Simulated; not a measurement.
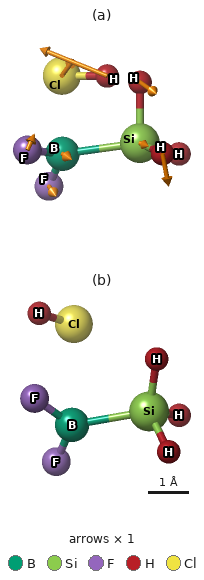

The structure of BSiH$_{4}$ClF$_{2}$ (started from a transition state, displaced along its imaginary mode) before (top) and after (bottom) a relaxation, at one scale. The orange arrows give the displacements, at their true length.

Style: ball-and-stick. Shown at a tilt.

Theory: RKS PBE0-D4/def2-TZVP.

Input file:
```yaml
crystal:
  periodic: [false, false, false]
  atoms:
    - {symbol: B, position_ang: [-0.549519, -1.003655, 0.380244]}
    - {symbol: Si, position_ang: [-0.315178, 1.002089, 0.017525]}
    - {symbol: F, position_ang: [-1.244621, -1.726857, -0.521952]}
    - {symbol: F, position_ang: [-0.610838, -1.456139, 1.651084]}
    - {symbol: H, position_ang: [1.263808, -0.045093, -0.667163]}
    - {symbol: Cl, position_ang: [1.528678, -1.307450, -0.223731]}
    - {symbol: H, position_ang: [-1.272674, 1.814906, -0.786078]}
    - {symbol: H, position_ang: [0.299928, 1.829002, 1.093455]}
    - {symbol: H, position_ang: [0.900516, 0.893099, -0.943384]}
basis:
  gaussian: {orbitals: def2-TZVP}
hamiltonian: {xc: pbe0, dispersion: d4}
relax: {f_tol: 0.005, max_steps: 200}
```

Describe what moved and what it gained.

The energy falls by 93.3 kJ/mol in 45 accepted moves (54 points after the start). Largest force component: 1.7 eV/Å at the start, 0.0028 eV/Å at the end. The line search rejected the trial steps at points 6, 13, 15, 18, 24, 31, 36, 42 and more of the run, counted from 0. The largest move after the best rigid fit is that of H5, 1.97 Å. Largest moves by element: H 1.97 Å, Cl 0.94 Å, F 0.56 Å, B 0.40 Å, Si 0.30 Å. Among the contacts that change: Si2–H5 2.015 → 4.025 Å, B1–Cl6 2.185 → 3.231 Å, Si2–Cl6 2.965 → 3.743 Å, H5–Cl6 1.364 → 1.281 Å. Bond angles that change, for instance: B1–Si2–H7 123.7° → 108.8°, B1–Si2–H9 97.5° → 110.6°, H8–Si2–H9 99.4° → 110.0°. The run took of the order of 10 core-minutes on a shared host.
